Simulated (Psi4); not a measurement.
**SSn (SMILES [S][Sn]): SVWN5/def2-TZVP (core potential)**

What is the vertical singlet–triplet gap of SSn at SVWN5/def2-TZVP (core potential)? 

The results are computed with Psi4 1.11.

### 1 Starting point

SSn has 2 atoms, charge 0, and is taken as a singlet. As SMILES, `[S][Sn]`. The bond length is the measured one.

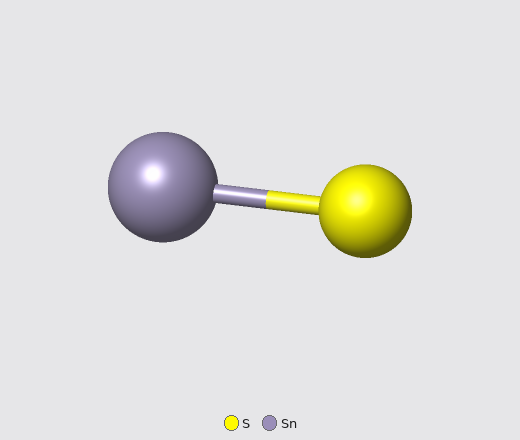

Viewed from a chosen angle; sulfur yellow, tin purple.

### 2 Energy and forces at SVWN5/def2-TZVP (core potential)

Input file ssn.inp:

```
memory 1600 mb

molecule {
  S
  Sn 1 2.209026
  units angstrom
  symmetry c1
  no_reorient
  no_com
}

set {
  basis def2-TZVP
  reference rks
  puream true
  e_convergence 1e-09
  d_convergence 1e-08
  scf_type pk
  dft_radial_points 99
  dft_spherical_points 590
}

E, wfn = gradient('scf', dft_functional={"name": "SVWN5", "x_functionals": {"LDA_X": {}}, "c_functionals": {"LDA_C_VWN": {}}}, return_wfn=True)
```

Run with:

```sh
$ psi4 ssn.inp ssn.out -n 1
```

ssn.out:

```text
Psi4 1.11 release

gradient() will perform analytic gradient computation.

   => Loading Basis Set <=

    Name: DEF2-TZVP
    Role: ORBITAL
    Keyword: BASIS

    !!!  WARNING: ECP capability is in beta. Please check occupations closely.  !!!

         ---------------------------------------------------------
                                   SCF
                              RKS Reference
                        1 Threads,   1525 MiB Core
         ---------------------------------------------------------

  ==> Geometry <==

    Molecular point group: c1
    Full point group: C_inf_v

    Geometry (in Angstrom), charge = 0, multiplicity = 1:

       Center              X                  Y                   Z               Mass
    ------------   -----------------  -----------------  -----------------  -----------------
         S            0.000000000000     0.000000000000    -1.743989129739    31.972071174400
         SN           0.000000000000     0.000000000000     0.465036870261   119.902201630000

  Running in c1 symmetry.

  Rotational constants: A = ************  B =      0.13686  C =      0.13686 [cm^-1]
  Rotational constants: A = ************  B =   4103.00293  C =   4103.00293 [MHz]
  Nuclear repulsion =   84.322401889267027

  Charge       = 0
  Multiplicity = 1
  Electrons    = 38
  Nalpha       = 19
[... 113 lines left out ...]
 WARNING: Atomic UHF is not converging! Try casting from a smaller basis or call Rob at CCMST.
[... 10 lines left out ...]
                        Total Energy        Delta E     RMS |[F,P]|
[... 3 lines left out ...]
   @RKS iter   2:  -610.29823190604645    2.77992e-01   1.28168e-02 ADIIS/DIIS
[... 2 lines left out ...]
   @RKS iter   5:  -610.86296887203866   -3.52314e-02   5.69819e-04 ADIIS/DIIS
[... 2 lines left out ...]
   @RKS iter   8:  -610.86429003340720   -1.31345e-05   8.55789e-06 DIIS
[... 2 lines left out ...]
   @RKS iter  11:  -610.86429045762065   -4.24734e-10   1.81371e-07 DIIS
[... 2 lines left out ...]
  Energy and wave function converged.
[... 37 lines left out ...]
    Nuclear Repulsion Energy =             84.3224018892670273
[... 2 lines left out ...]
    DFT Exchange-Correlation Energy =     -41.9803376650985314
[... 2 lines left out ...]
    Total Energy =                       -610.8642904578360913
[... 16 lines left out ...]
 Dipole Z            :         34.5825124          -33.3971580            1.1853544
[... 40 lines left out ...]
  ==> DirectJKGrad: Integral-Direct SCF Gradients <==

    Gradient:                    1
    J tasked:                  Yes
    K tasked:                   No
    wK tasked:                  No
    Integrals threads:           1
    Schwarz Cutoff:          1E-12

  ==> DFT Potential <==

   => LibXC <=

    Version 7.1.2

   => Composite Functional: SVWN5 <=

    Slater exchange
    Vosko, Wilk & Nusair (VWN5)

    Deriv               =              1
    GGA                 =          FALSE
    Meta                =          FALSE

    Exchange Hybrid     =          FALSE
    MP2 Hybrid          =          FALSE

   => Exchange Functionals <=

    1.0000         XC_LDA_X

   => Correlation Functionals <=

    1.0000     XC_LDA_C_VWN

   => LibXC Density Thresholds  <==

    XC_LDA_C_VWN:  1.00E-15
    XC_LDA_X:  1.00E-15

   => Molecular Quadrature <=

    Radial Scheme          =       TREUTLER
    Pruning Scheme         =           NONE
    Nuclear Scheme         =       TREUTLER

    Blocking Scheme        =         OCTREE
    BS radius alpha        =              1
    Pruning alpha          =              1
    Radial Points          =             99
    Spherical Points       =            590
    Total Points           =         109442
    Total Blocks           =            954
    Max Points             =            256
    Max Functions          =             86
    Weights Tolerance      =       1.00E-15

  -Total Gradient:
     Atom            X                  Y                   Z
    ------   -----------------  -----------------  -----------------
       1       -0.000000000525    -0.000000000291    -0.001400240201
       2        0.000000000525     0.000000000291     0.001398606161

	total time  =          4 seconds =       0.07 minutes

    Psi4 run time: 0:00:06.36
```

Wall time 7.2 s (1 thread of Intel Xeon 6975P-C (Granite Rapids), shared host); peak memory 0.4 GiB.

### 3 The triplet

Input file calc.py:

```python
import psi4

psi4.set_memory(1600000000)
psi4.set_num_threads(1)
psi4.set_output_file('ssn.out', False)

mol = psi4.geometry("""
0 3
S      0.000000     0.000000     0.000000
Sn     0.000000     0.000000     2.209026
units angstrom
symmetry c1
no_reorient
no_com
""")

options = {'basis': 'def2-TZVP', 'reference': 'uks', 'puream': True, 'e_convergence': 1e-09, 'd_convergence': 1e-06, 'scf_type': 'pk', 'dft_radial_points': 99, 'dft_spherical_points': 590, 'maxiter': 100, 'soscf': True, 'soscf_start_convergence': 0.001}
psi4.set_options(options)

e_tot, wfn = psi4.gradient("scf", dft_functional={"name": "SVWN5", "x_functionals": {"LDA_X": {}}, "c_functionals": {"LDA_C_VWN": {}}}, return_wfn=True)
psi4.oeprop(wfn, "WIBERG_LOWDIN_INDICES", "MULLIKEN_CHARGES", "MAYER_INDICES")
print('gradient / Eh bohr^-1')
print(e_tot.np.round(6))
print(f'energy = {wfn.energy():.10f} Eh')
for k, v in sorted(psi4.core.scalar_variables().items()):
    print(f'{k:45s} {v:18.10f}')
```

Run with:

```sh
$ python calc.py
```

ssn.out (excerpt; [...] marks lines left out):

```text
[...]
    !!!  WARNING: ECP capability is in beta. Please check occupations closely.  !!!
[...]
  Running in c1 symmetry.
[...]
  Nuclear repulsion =   84.322401889267027
[...]
  Multiplicity = 3
[...]
  Nalpha       = 20
[...]
 WARNING: Atomic UHF is not converging! Try casting from a smaller basis or call Rob at CCMST.
[... 13 lines left out ...]
   @UKS iter   1:  -610.42002904258447   -6.80431e-01   9.28704e-03 DIIS/ADIIS
[...]
   @UKS iter  43:  -610.75107173169806    8.10951e-09   6.45500e-07 SOKS, nmicro=5
[...]
  Mulliken Charges: (a.u.)
   Center  Symbol    Alpha    Beta     Spin     Total
       1     S     8.57810  7.94745  0.63065 -0.52554
       2    SN    11.42190 10.05255  1.36935  0.52554
   Total alpha = 20.00000, Total beta = 18.00000, Total charge = -0.00000
  Mayer Bond Indices:
  Total Bond Index:
  Irrep: 1 Size: 2 x 2
                 1                   2
[...]
```

The script printed:

```text
gradient / Eh bohr^-1
[[ 0.       -0.        0.04314 ]
 [-0.        0.       -0.043143]]
energy = -610.7510717334 Eh
CURRENT ENERGY                                   -610.7510717334
CURRENT REFERENCE ENERGY                         -610.7510717334
DD SOLVATION ENERGY                                 0.0000000000
DFT FUNCTIONAL TOTAL ENERGY                      -610.7510717334
DFT TOTAL ENERGY                                 -610.7510717334
DFT VV10 ENERGY                                     0.0000000000
DFT XC ENERGY                                     -41.9918797667
GRID ELECTRONS ALPHA                               19.9999998216
GRID ELECTRONS BETA                                17.9999998651
GRID ELECTRONS TOTAL                               37.9999996867
NUCLEAR REPULSION ENERGY                           84.3224018893
ONE-ELECTRON ENERGY                             -1094.0638793945
PCM POLARIZATION ENERGY                             0.0000000000
PE ENERGY                                           0.0000000000
SCF ITERATION ENERGY                             -610.7510717334
SCF ITERATIONS                                     45.0000000000
SCF TOTAL ENERGY                                 -610.7510717334
TWO-ELECTRON ENERGY                               440.9822855385
XC GRID RADIAL POINTS                              99.0000000000
XC GRID SPHERICAL POINTS                          590.0000000000
XC GRID TOTAL POINTS                           109442.0000000000
```

Run time: 31 s. Hardware: 1 thread of Intel Xeon 6975P-C (Granite Rapids), shared host; peak memory 0.4 GiB.

### 4 What came out

Level: SVWN5/def2-TZVP (core potential).

| quantity | value |
| --- | --- |
| singlet: total energy | -610.86429 Eh |
| singlet: dipole moment | 3.01 D |
| singlet: HOMO energy | -6.52 eV |
| singlet: LUMO energy | -3.36 eV |
| singlet: HOMO–LUMO gap | 3.16 eV |
| singlet: largest force on an atom | 0.072 eV/Å |
| triplet: total energy | -610.75107 Eh |
| triplet: dipole moment | 5.78 D |
| triplet: HOMO energy (highest over α and β) | -3.68 eV |
| triplet: ⟨S²⟩ | 2.003 |
| triplet: largest force on an atom | 2.218 eV/Å |
| vertical energy of the triplet above the singlet | 3.081 eV |

In words: At this shape the triplet lies 3.08 eV (71 kcal/mol) above the singlet.
